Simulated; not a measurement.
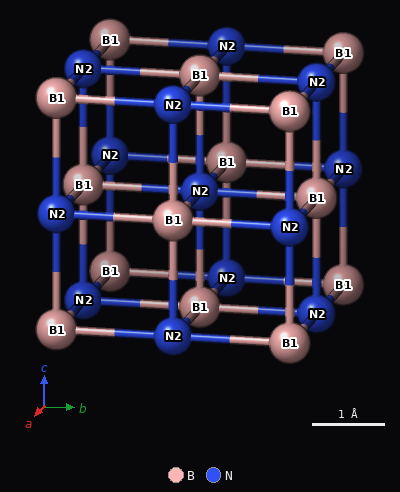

The structure as given in the input (ball-and-stick view of the cell 4 times as large as that of the calculation, set on its symmetry axes, seen slightly off an axis; atoms are numbered from 1 in the order of the input). Near neighbours in the crystal (not all of them lie inside the picture): B has 6 N at 1.67 Å; N has 6 B at 1.67 Å.

Run report: BN, single-point calculation

BN (Fm-3m, 2 atoms in the cell), computed with DFT, r2SCAN, all-electron LAPW.

The run did not end well. Figures and captions count atoms from 1; the log counts them from 0 in places.

### The input
```yaml
crystal:
  lattice:
    - [0.0, 1.6687445117, 1.6687445117]
    - [1.6687445117, 0.0, 1.6687445117]
    - [1.6687445117, 1.6687445117, 0.0]
  atoms:
    - { symbol: B, position: [0.0, 0.0, 0.0] }
    - { symbol: "N", position: [0.5, 0.5, 0.5] }
kpoints:
  mp_grid: { grid: [15, 15, 15] }
scf:
  occupations: { method: fermi_dirac, width: 0.1 }
  lower_state_search: full
hamiltonian:
  xc: r2scan
  pseudopotentials: { kind: all_electron, lapw: { basis_error: 0.001 } }
output:
  forces: true
  stress: true
  eigenvalues: true
  populations: true
accuracy: medium
```

Hardware: 1 thread of Arm Neoverse V2, 24 GiB of memory available, shared host.

Launch command:
```bash
dft run input.yaml --threads 1 --pin off --max-ram 2048MiB --backend cpu --events-out ev --progress --plain --runs-dir out
```

### What the program printed
```
B: projections on atomic orbitals take those of the free atom 1s2 2s2 2p1, of charge +0.00 (hamiltonian.pseudopotentials.projection_atoms)
N: projections on atomic orbitals take those of the free atom 1s2 2s2 2p3, of charge +0.00 (hamiltonian.pseudopotentials.projection_atoms)
LAPW: plane waves up to 10.233 Å⁻¹, error target 1.0e-3 eV per atom; small_component_spin mean_spin; B in spheres of 0.787 Å, 5 of its electrons in bands, Dirac shells []; N in spheres of 0.882 Å, 7 of its electrons in bands, Dirac shells [] (how accurate: hamiltonian.pseudopotentials.lapw.basis_error, Limitations)
the run goes by scf.lower_state_search full: where its kind and settings allow, a search for a lower-energy state can add stability tests and further SCF calculations, which can take many times as long as the SCF (see the manual's entry of the key); standard usually adds fewer, off none
Engine: dft, aarch64-unknown-linux-gnu
Pseudopotentials: kind: all_electron
Pseudopotential: B, LAPW, valence charge 5, lapw/all_electron/scalar/gaussian/B, Koelling and Harmon's equation, gaussian nucleus
Pseudopotential: N, LAPW, valence charge 7, lapw/all_electron/scalar/gaussian/N, Koelling and Harmon's equation, gaussian nucleus
Functional definition: r2SCAN
  parameter k0 = 0.174
  parameter k1 = 0.065
  parameter a1 = 4.9479
  exchange = r2scan_x(k0 = k0, k1 = k1, a1 = a1)
  correlation = r2scan_c
Crystal: 2 atoms, lattice volume = 9.294 Å³
Basis set: ecut = 398.9576440058671 eV, 169 PW (Γ), exchange–correlation at level 3
Bands: 10, of which v1, the nominal top of the filled ones, is band 6 counted from 1 (5 counted from 0)
Symmetry: 48 space group operations
Space group: Fm-3m (ITA 225), of the structure as read, at distance tolerance 2.1e-5 Å
k-points: 120 of 3375
Non-local potential: B, projectors of the file, none
Non-local potential: N, projectors of the file, none
Initial density: superposition of atomic densities (chi_scale 0.1, normalization cell, long waves kept (reshape's long-wave potential 0.00 eV rms))
Initial wavefunctions: plane waves of lowest kinetic energy (no species holds an atomic orbital)
Functional: x = r2scan, c = r2scan; τ floored in thin density (d = 2e-4 eV/Å³)
iter 1 solved again at ethr=1.31e-2 eV; its pass at ethr=1.00e-1 eV (dr2=1.58e0 eV) is discarded
SCF iter   1: F=—  HF=-2166.972203 eV  |F-HF|=—  |Δ(HF+E_count)|=         —  Δρ=1.59e-1  dr2=1.57e0  dr2_τ=6.44e-1  ethr=1.31e-2  ⟨swp⟩=2.0  Hψ=9635  notcnv=0
preconditioner: auto → none  [insulator: Δε(μ)=4.188 eV  Ē_g=22.623 eV  σ=0.100 eV  W_gap=1.00  n_scr=0 (ndim 8)  ℏωp=34.5 eV  f_vac=0.000  D(μ)=0.00/eV (n_scr^D=0)  ε∞_Penn≈3.3]
iter 2 solved again at ethr=2.87e-4 eV; its pass at ethr=1.31e-2 eV (dr2=3.44e-2 eV) is discarded
SCF iter   2: F=—  HF=-2166.298238 eV  |F-HF|=—  |Δ(HF+E_count)|=   6.74e-1  Δρ=2.85e-2  dr2=3.46e-2  dr2_τ=6.57e-2  ethr=2.87e-4  ⟨swp⟩=2.0  Hψ=6227  notcnv=0
SCF iter   3: F=—  HF=-2166.380243 eV  |F-HF|=—  |Δ(HF+E_count)|=         —  Δρ=1.89e-2  dr2=1.65e-2  dr2_τ=6.68e-3  ethr=2.87e-4  ⟨swp⟩=2.3  Hψ=3626  notcnv=0
the basis was enlarged: its passes take 258.1 KiB over the memory plan, 1 of 1 planned eigensolver slots
SCF iter   4: F=—  HF=-2166.424031 eV  |F-HF|=—  |Δ(HF+E_count)|=   4.38e-2  Δρ=4.46e-3  dr2=9.37e-4  dr2_τ=2.43e-4  ethr=1.38e-4  ⟨swp⟩=2.4  Hψ=3634  notcnv=0
SCF iter   5: F=—  HF=-2166.426012 eV  |F-HF|=—  |Δ(HF+E_count)|=   1.98e-3  Δρ=6.29e-4  dr2=1.72e-5  dr2_τ=2.08e-6  ethr=7.81e-6  ⟨swp⟩=3.0  Hψ=3487  notcnv=0
SCF iter   6: F=-2166.426048 eV  HF=-2166.426048 eV  |F-HF|=3.41e-7  |Δ(HF+E_count)|=   3.55e-5  Δρ=8.48e-5  dr2=3.17e-7  dr2_τ=4.45e-8  ethr=1.43e-7  ⟨swp⟩=3.0  Hψ=3600  notcnv=0
SCF iter   7: F=-2166.426048 eV  HF=-2166.426048 eV  |F-HF|=3.97e-9  |Δ(HF+E_count)|=   4.71e-7  Δρ=1.32e-5  dr2=8.35e-9  dr2_τ=3.81e-9  ethr=2.65e-9  ⟨swp⟩=3.0  Hψ=3600  notcnv=0
SCF 1 converged in 7 iterations: F = -2166.426048 eV  dr2 = 8.35e-9
Symmetry: 1 space group operations
k-points: 1688 of 3375 (time reversal used)
Initial density: read from a saved state, or passed on in memory by an earlier SCF of this step, an earlier step, the calling program or the single point that the run made first
iter 1 solved again at ethr=4.83e-8 eV; its pass at ethr=1.00e-1 eV (dr2=5.80e-6 eV) is discarded
SCF iter   1: F=-2166.426048 eV  HF=-2166.426048 eV  |F-HF|=3.99e-9  |Δ(HF+E_count)|=         —  Δρ=1.33e-5  dr2=8.38e-9  dr2_τ=3.75e-9  ethr=4.83e-8  ⟨swp⟩=5.1  Hψ=176718  notcnv=0
the basis was enlarged: its passes take 258.1 KiB over the memory plan, 1 of 1 planned eigensolver slots
preconditioner: auto → none  [insulator: Δε(μ)=2.538 eV  Ē_g=22.131 eV  σ=0.100 eV  W_gap=1.00  n_scr=0 (ndim 8)  ℏωp=34.5 eV  f_vac=0.000  D(μ)=0.00/eV (n_scr^D=0)  ε∞_Penn≈3.4]
SCF iter   2: F=-2166.426048 eV  HF=-2166.426048 eV  |F-HF|=5.84e-10  |Δ(HF+E_count)|=   1.12e-8  Δρ=5.01e-6  dr2=8.99e-10  dr2_τ=5.77e-11  ethr=6.98e-11  ⟨swp⟩=3.9  Hψ=52725  notcnv=0
SCF 2 converged in 2 iterations: F = -2166.426048 eV  dr2 = 8.99e-10
```

### Outcome

```tsv
quantity	value
outcome	stopped at the time limit
space group (tolerance 0.01 Å)	Fm-3m (225)
wall time	2.2 min
peak memory	1.2 GiB
```

### What went wrong

Settings chosen away from the usual ones: hamiltonian.xc = "r2scan", scf.lower_state_search = "full", accuracy = "medium". The run was cut off by its time limit, so the output is incomplete.
